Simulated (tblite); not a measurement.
# Geometry relaxation of C$_{2}$H$_{5}$BGe (part 1 of 2)

System: C$_{2}$H$_{5}$BGe, SMILES [BH2][GeH2][C]#C.
Method: GFN2-xTB geometry optimisation, gas phase (tblite 0.8.0).

It belongs to a series of runs on one base structure; here: H on Ge replaced by BH2.

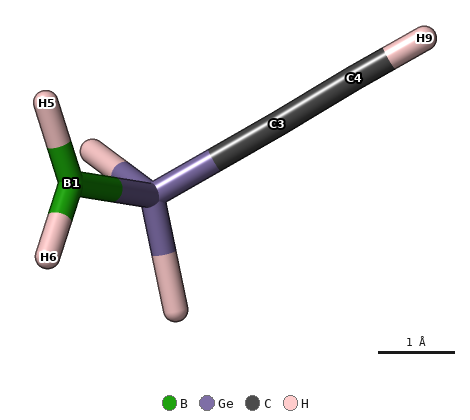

Figure 1. The structure as given in the input (stick view, seen at a tilt; atoms are numbered from 1 in the order of the input). Sticks mark near contacts. Bond lengths as drawn: B–Ge 2.01 Å, B–H 1.18 to 1.19 Å, C–C 1.20 Å, C–Ge 1.91 Å, C–H 1.06 Å and Ge–H 1.54 to 1.55 Å.

The input
```
{"job": {"kind": "relax", "xc": "GFN2-xTB", "basis": "xTB"}, "charge": 0, "multiplicity": 1}
B     -1.534800     1.009100     0.099900
Ge    -0.500000    -0.691100    -0.145700
C      1.357700    -0.340500     0.107600
C      2.521000    -0.100400     0.248700
H     -1.334100     1.933900    -0.597000
H     -2.368400     1.087800     0.944600
H     -0.959600    -1.734100     0.909600
H     -0.725200    -1.248600    -1.558400
H      3.557000     0.090000     0.392700
```

The first line tells a small driver script what to run in tblite; the rest is the geometry in Å.

Launch command:
```bash
OMP_NUM_THREADS=1 python <driver script> task.json out
```

What the program printed
```
step      E/eV     max force
  0    -268.59270    1.072
  1    -268.59703    2.488
  2    -268.63709    0.646
  3    -268.65632    0.538
  4    -268.67280    0.637
  5    -268.68702    0.375
  6    -268.69593    0.218
  7    -268.70060    0.184
  8    -268.70318    0.178
  9    -268.70548    0.194
 10    -268.70742    0.145
 11    -268.70856    0.095
 12    -268.70914    0.072
 13    -268.70956    0.062
 14    -268.71001    0.080
 15    -268.71048    0.069
 16    -268.71081    0.050
 17    -268.71101    0.049
 18    -268.71119    0.055
 19    -268.71144    0.074
 20    -268.71170    0.067
 21    -268.71185    0.033
 22    -268.71189    0.013
 23    -268.71190    0.012
 24    -268.71191    0.015
 25    -268.71193    0.020
 26    -268.71194    0.018
 27    -268.71196    0.009
```

Trajectory as extended XYZ (Å, eV, eV/Å), 28 frames, from step=0 to step=27
```
9
Properties=species:S:1:pos:R:3:forces:R:3 step=0 energy=-268.59270
B    -1.5348    1.0091    0.0999   -0.2920   0.2240   0.2050
Ge   -0.5000   -0.6911   -0.1457   -0.5810   0.0750   0.2410
C     1.3577   -0.3405    0.1076   -0.7770  -0.4320  -0.2030
C     2.5210   -0.1004    0.2487    1.0470   0.1550   0.1670
H    -1.3341    1.9339   -0.5970   -0.0980  -0.1040   0.1780
H    -2.3684    1.0878    0.9446    0.3470   0.0700  -0.4080
H    -0.9596   -1.7341    0.9096    0.4380   0.1290  -0.5780
H    -0.7252   -1.2486   -1.5584    0.2650  -0.1120   0.4550
H     3.5570    0.0900    0.3927   -0.3500  -0.0060  -0.0550
9
Properties=species:S:1:pos:R:3:forces:R:3 step=1 energy=-268.59703
B    -1.5390    1.0123    0.1028   -0.1200   0.1380   0.0540
Ge   -0.5083   -0.6900   -0.1423   -0.5150   0.1230   0.1600
C     1.3466   -0.3466    0.1047    2.0130   0.1710   0.1570
C     2.5360   -0.0982    0.2511   -2.4120  -0.5430  -0.2750
H    -1.3355    1.9324   -0.5944   -0.0860  -0.0460   0.1370
H    -2.3634    1.0888    0.9388    0.1500   0.0990  -0.2110
H    -0.9533   -1.7323    0.9013    0.3790   0.0540  -0.4820
H    -0.7214   -1.2502   -1.5519    0.2350  -0.1140   0.4170
H     3.5520    0.0899    0.3919    0.3540   0.1170   0.0420
9
Properties=species:S:1:pos:R:3:forces:R:3 step=2 energy=-268.63709
B    -1.5429    1.0156    0.1053    0.0500   0.0510  -0.0900
Ge   -0.5183   -0.6883   -0.1386   -0.1600   0.2230   0.1020
C     1.3546   -0.3497    0.1039    0.2650  -0.1540  -0.0440
C     2.5275   -0.1009    0.2506   -0.6190  -0.1760  -0.0510
H    -1.3372    1.9310   -0.5916   -0.0690   0.0230   0.0860
H    -2.3587    1.0903    0.9330   -0.0530   0.1270  -0.0060
H    -0.9459   -1.7306    0.8917    0.3150  -0.0360  -0.3660
H    -0.7169   -1.2523   -1.5440    0.2060  -0.1160   0.3690
H     3.5513    0.0908    0.3917    0.0650   0.0570   0.0000
9
Properties=species:S:1:pos:R:3:forces:R:3 step=3 energy=-268.65632
B    -1.5451    1.0194    0.1056    0.1060  -0.0200  -0.1150
Ge   -0.5288   -0.6824   -0.1335    0.1310   0.2500   0.0040
C     1.3556   -0.3574    0.1011   -0.4630  -0.2510  -0.1120
C     2.5209   -0.1040    0.2508    0.1840  -0.0050   0.0460
H    -1.3399    1.9303   -0.5876   -0.0350   0.1300  -0.0050
H    -2.3559    1.0940    0.9282   -0.1870   0.1420   0.1300
H    -0.9337   -1.7299    0.8767    0.2260  -0.1420  -0.2090
H    -0.7091   -1.2562   -1.5303    0.1640  -0.1140   0.2870
H     3.5496    0.0922    0.3912   -0.1270   0.0090  -0.0270
9
Properties=species:S:1:pos:R:3:forces:R:3 step=4 energy=-268.67280
B    -1.5460    1.0229    0.1044    0.0430  -0.0120  -0.0450
Ge   -0.5374   -0.6721   -0.1285    0.3360   0.1840  -0.0770
C     1.3522   -0.3689    0.0966   -0.5940  -0.2070  -0.1030
C     2.5138   -0.1081    0.2513    0.4500   0.0590   0.0730
H    -1.3432    1.9323   -0.5838   -0.0010   0.2130  -0.0850
H    -2.3563    1.1003    0.9253   -0.2200   0.1370   0.1660
H    -0.9171   -1.7320    0.8577    0.1330  -0.2300  -0.0450
H    -0.6982   -1.2623   -1.5112    0.1140  -0.1090   0.1600
H     3.5457    0.0938    0.3902   -0.2610  -0.0340  -0.0440
9
Properties=species:S:1:pos:R:3:forces:R:3 step=5 energy=-268.68702
B    -1.5469    1.0266    0.1031   -0.0730   0.0830   0.0470
Ge   -0.5400   -0.6590   -0.1250    0.3660   0.0290  -0.0780
C     1.3462   -0.3824    0.0914   -0.3340  -0.0770  -0.0470
C     2.5065   -0.1127    0.2521    0.3430   0.0450   0.0470
H    -1.3464    1.9383   -0.5818    0.0150   0.2160  -0.1070
H    -2.3602    1.1091    0.9250   -0.1670   0.1120   0.1140
H    -0.8983   -1.7384    0.8383    0.0640  -0.2480   0.0660
H    -0.6853   -1.2704   -1.4896    0.0660  -0.1030   0.0010
H     3.5381    0.0949    0.3886   -0.2790  -0.0580  -0.0430
9
Properties=species:S:1:pos:R:3:forces:R:3 step=6 energy=-268.69593
B    -1.5491    1.0311    0.1031   -0.1230   0.1570   0.0790
Ge   -0.5356   -0.6501   -0.1239    0.1940  -0.0980  -0.0160
C     1.3415   -0.3917    0.0876   -0.0030   0.0370   0.0070
C     2.5015   -0.1164    0.2527    0.0940  -0.0030   0.0040
H    -1.3484    1.9462   -0.5822    0.0060   0.1500  -0.0690
H    -2.3658    1.1172    0.9268   -0.0920   0.0860   0.0410
H    -0.8843   -1.7473    0.8263    0.0420  -0.1880   0.0850
H    -0.6754   -1.2779   -1.4752    0.0380  -0.0940  -0.1080
H     3.5291    0.0948    0.3869   -0.1560  -0.0470  -0.0230
9
Properties=species:S:1:pos:R:3:forces:R:3 step=7 energy=-268.70060
B    -1.5520    1.0362    0.1042   -0.0930   0.1460   0.0610
Ge   -0.5295   -0.6474   -0.1237   -0.0220  -0.1300   0.0290
C     1.3399   -0.3953    0.0860    0.1500   0.0780   0.0290
C     2.4994   -0.1185    0.2528   -0.0680  -0.0330  -0.0220
H    -1.3493    1.9531   -0.5838   -0.0110   0.0800  -0.0180
H    -2.3708    1.1229    0.9289   -0.0450   0.0730  -0.0060
H    -0.8766   -1.7555    0.8221    0.0470  -0.1180   0.0600
H    -0.6698   -1.2835   -1.4703    0.0310  -0.0770  -0.1340
H     3.5223    0.0939    0.3857    0.0100  -0.0190   0.0000
9
Properties=species:S:1:pos:R:3:forces:R:3 step=8 energy=-268.70318
B    -1.5548    1.0411    0.1056   -0.0380   0.0890   0.0270
Ge   -0.5262   -0.6488   -0.1233   -0.1450  -0.0980   0.0340
C     1.3401   -0.3955    0.0858    0.1230   0.0670   0.0250
C     2.4992   -0.1197    0.2527   -0.0880  -0.0330  -0.0240
H    -1.3498    1.9580   -0.5851   -0.0220   0.0350   0.0180
H    -2.3746    1.1270    0.9304   -0.0270   0.0700  -0.0220
H    -0.8727   -1.7618    0.8222    0.0540  -0.0760   0.0350
H    -0.6669   -1.2874   -1.4714    0.0320  -0.0560  -0.1070
H     3.5192    0.0930    0.3851    0.1120   0.0010   0.0140
9
Properties=species:S:1:pos:R:3:forces:R:3 step=9 energy=-268.70548
B    -1.5578    1.0468    0.1073    0.0160   0.0100  -0.0080
Ge   -0.5261   -0.6519   -0.1226   -0.1890  -0.0410   0.0150
C     1.3407   -0.3946    0.0858    0.0250   0.0420   0.0130
C     2.4995   -0.1208    0.2524   -0.0370  -0.0160  -0.0150
H    -1.3506    1.9631   -0.5860   -0.0260   0.0020   0.0430
H    -2.3785    1.1319    0.9313   -0.0190   0.0700  -0.0250
H    -0.8684   -1.7689    0.8234    0.0540  -0.0460   0.0170
H    -0.6639   -1.2918   -1.4745    0.0310  -0.0300  -0.0570
H     3.5186    0.0922    0.3849    0.1450   0.0080   0.0170
9
Properties=species:S:1:pos:R:3:forces:R:3 step=10 energy=-268.70742
B    -1.5606    1.0525    0.1089    0.0440  -0.0600  -0.0300
Ge   -0.5295   -0.6552   -0.1215   -0.1440   0.0120  -0.0140
C     1.3408   -0.3935    0.0859   -0.0630   0.0270   0.0050
C     2.4999   -0.1221    0.2519    0.0260   0.0020  -0.0050
H    -1.3520    1.9681   -0.5859   -0.0220  -0.0180   0.0540
H    -2.3825    1.1382    0.9316   -0.0120   0.0680  -0.0230
H    -0.8627   -1.7767    0.8241    0.0440  -0.0250   0.0080
H    -0.6600   -1.2969   -1.4778    0.0250  -0.0030  -0.0060
H     3.5200    0.0915    0.3849    0.1030  -0.0020   0.0100
9
Properties=species:S:1:pos:R:3:forces:R:3 step=11 energy=-268.70856
B    -1.5620    1.0555    0.1096    0.0330  -0.0850  -0.0280
Ge   -0.5344   -0.6569   -0.1209   -0.0540   0.0270  -0.0290
C     1.3401   -0.3925    0.0859   -0.0800   0.0320   0.0070
C     2.5002   -0.1232    0.2515    0.0420   0.0080  -0.0010
H    -1.3534    1.9713   -0.5847   -0.0100  -0.0240   0.0490
H    -2.3853    1.1440    0.9310   -0.0040   0.0600  -0.0220
H    -0.8574   -1.7826    0.8241    0.0290  -0.0120   0.0060
H    -0.6565   -1.3005   -1.4794    0.0150   0.0140   0.0190
H     3.5223    0.0909    0.3849    0.0280  -0.0200  -0.0010
9
Properties=species:S:1:pos:R:3:forces:R:3 step=12 energy=-268.70914
B    -1.5623    1.0555    0.1096    0.0050  -0.0700  -0.0150
Ge   -0.5380   -0.6572   -0.1211    0.0170   0.0130  -0.0240
C     1.3391   -0.3914    0.0861   -0.0520   0.0450   0.0120
C     2.5003   -0.1238    0.2512    0.0210   0.0050  -0.0030
H    -1.3543    1.9723   -0.5832    0.0020  -0.0240   0.0380
H    -2.3865    1.1479    0.9301    0.0030   0.0480  -0.0210
H    -0.8541   -1.7855    0.8238    0.0200  -0.0040   0.0040
H    -0.6544   -1.3021   -1.4795    0.0070   0.0170   0.0180
H     3.5238    0.0903    0.3849   -0.0240  -0.0320  -0.0080
9
Properties=species:S:1:pos:R:3:forces:R:3 step=13 energy=-268.70956
B    -1.5623    1.0539    0.1092   -0.0220  -0.0370  -0.0030
Ge   -0.5401   -0.6571   -0.1216    0.0590  -0.0090  -0.0080
C     1.3379   -0.3897    0.0866   -0.0170   0.0550   0.0150
C     2.5002   -0.1241    0.2509   -0.0100   0.0000  -0.0060
H    -1.3548    1.9721   -0.5813    0.0130  -0.0220   0.0240
H    -2.3870    1.1511    0.9290    0.0060   0.0340  -0.0170
H    -0.8517   -1.7871    0.8236    0.0150   0.0040   0.0000
H    -0.6531   -1.3025   -1.4791    0.0030   0.0140   0.0070
H     3.5244    0.0893    0.3848   -0.0480  -0.0370  -0.0120
9
Properties=species:S:1:pos:R:3:forces:R:3 step=14 energy=-268.71001
B    -1.5626    1.0513    0.1086   -0.0420   0.0000   0.0080
Ge   -0.5412   -0.6573   -0.1223    0.0730  -0.0290   0.0140
C     1.3363   -0.3866    0.0874    0.0150   0.0570   0.0150
C     2.4998   -0.1244    0.2504   -0.0390  -0.0040  -0.0080
H    -1.3550    1.9714   -0.5788    0.0250  -0.0200   0.0070
H    -2.3873    1.1552    0.9275    0.0050   0.0140  -0.0090
H    -0.8491   -1.7885    0.8236    0.0130   0.0120  -0.0070
H    -0.6517   -1.3026   -1.4788    0.0020   0.0080  -0.0060
H     3.5244    0.0875    0.3844   -0.0520  -0.0370  -0.0130
9
Properties=species:S:1:pos:R:3:forces:R:3 step=15 energy=-268.71048
B    -1.5637    1.0485    0.1081   -0.0470   0.0290   0.0130
Ge   -0.5411   -0.6582   -0.1229    0.0510  -0.0330   0.0320
C     1.3343   -0.3819    0.0886    0.0300   0.0480   0.0110
C     2.4991   -0.1247    0.2497   -0.0530  -0.0050  -0.0070
H    -1.3547    1.9703   -0.5760    0.0360  -0.0180  -0.0130
H    -2.3879    1.1601    0.9259   -0.0020  -0.0090   0.0040
H    -0.8460   -1.7902    0.8238    0.0140   0.0170  -0.0130
H    -0.6502   -1.3026   -1.4789    0.0030   0.0020  -0.0160
H     3.5237    0.0847    0.3838   -0.0330  -0.0300  -0.0110
```

Run time: the GFN2-xTB geometry optimisation behind this (9 atoms in its input) needed 0.15 s on one thread of Arm Neoverse N1, with a peak memory of 0.18 GiB. The host was shared with other jobs.
